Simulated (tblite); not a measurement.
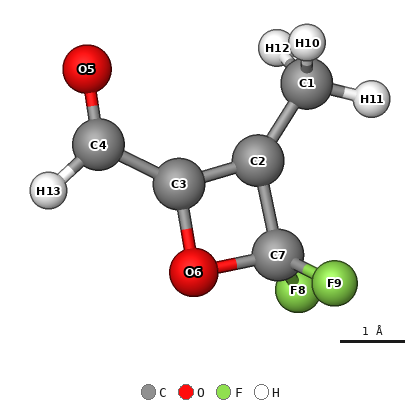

**Figure 1.** The structure as given in the input (ball-and-stick view, seen at a tilt; atoms are numbered from 1 in the order of the input).

## Run report: C5H4F2O2, frequency calculation

- system: C5H4F2O2, SMILES CC1=C(C=O)OC1(F)F
- method: GFN2-xTB harmonic vibrations, gas phase (tblite 0.8.0)

It belongs to a series of runs on one base structure; here: H on C replaced by CH3.

### Input file
```
{"job": {"kind": "ir", "xc": "GFN2-xTB", "basis": "xTB"}, "charge": 0, "multiplicity": 1}
C     -1.180885    -1.070520     0.727211
C     -0.377188     0.008518     0.141199
C      0.854485     0.208791    -0.381935
C      2.062876    -0.553763    -0.647420
O      2.182336    -1.723445    -0.391133
O      0.690287     1.581492    -0.674438
C     -0.612544     1.484088    -0.151012
F     -1.554105     1.789138    -1.051180
F     -0.809203     2.293245     0.896062
H     -0.676423    -1.473278     1.605631
H     -2.164767    -0.704167     1.006780
H     -1.283037    -1.886648     0.011797
H      2.863780     0.047037    -1.109290
```

The first line tells a small driver script what to run in tblite; the rest is the geometry in Å.

Machine: 1 CPU thread, shared host.

Launch command:
```bash
OMP_NUM_THREADS=1 python <driver script> task.json out
```

### The program's output
```
mode    cm-1     km/mol
  1    -119.7      0.71
  2      79.3      5.14
  3     126.0      7.29
  4     152.3     11.85
  5     173.9      4.68
  6     231.5      3.87
  7     327.2      2.25
  8     365.3      8.38
  9     423.9      4.12
 10     483.8     17.19
 11     568.8     13.08
 12     612.0     10.35
 13     708.9     22.78
 14     746.9     10.12
 15     844.3     53.67
 16     917.8      0.08
 17     982.9     45.70
 18    1001.5     13.66
 19    1067.0     72.21
 20    1091.0    328.07
 21    1154.6    240.80
 22    1255.9    131.23
 23    1304.9     34.16
 24    1350.6     72.25
 25    1383.5     22.95
 26    1424.1     11.73
 27    1436.1      3.91
 28    1675.0    287.08
 29    1746.1    124.41
 30    2832.8     55.59
 31    2995.9      0.34
 32    3012.8      0.95
 33    3056.8      2.12
```

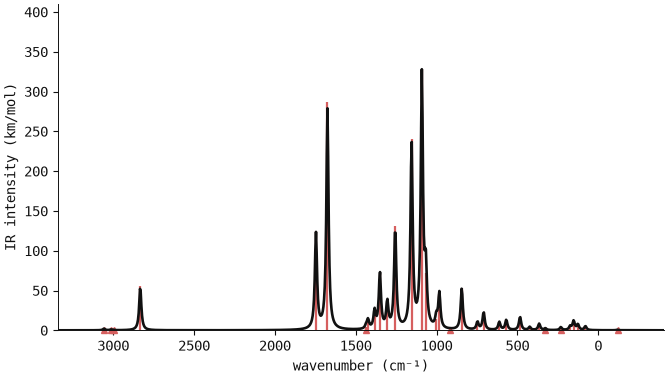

**Figure 2.** Harmonic infrared spectrum, unscaled: sticks (degenerate modes added up, dark ones marked on the axis) with a Lorentzian envelope of 16 cm⁻¹ full width, scaled to the tallest stick; imaginary modes are drawn at negative wavenumbers. 33 modes from 120i to 3057 cm⁻¹, 1 imaginary beyond 8i (120i cm⁻¹): a first-order saddle point, if the geometry is stationary. The strongest line is at 1091 cm⁻¹ (328 km/mol).

### Results in brief

| quantity | value |
| --- | --- |
| outcome | converged |
| total energy | −823.7485 eV |
| zero-point energy | 50.7980 kcal/mol |
| peak memory | 0.18 GiB |

Time and hardware: the GFN2-xTB harmonic vibrations run behind this (13 atoms in its input) took 0.28 s of wall time on one thread of Arm Neoverse V2. The machine was shared with other jobs.
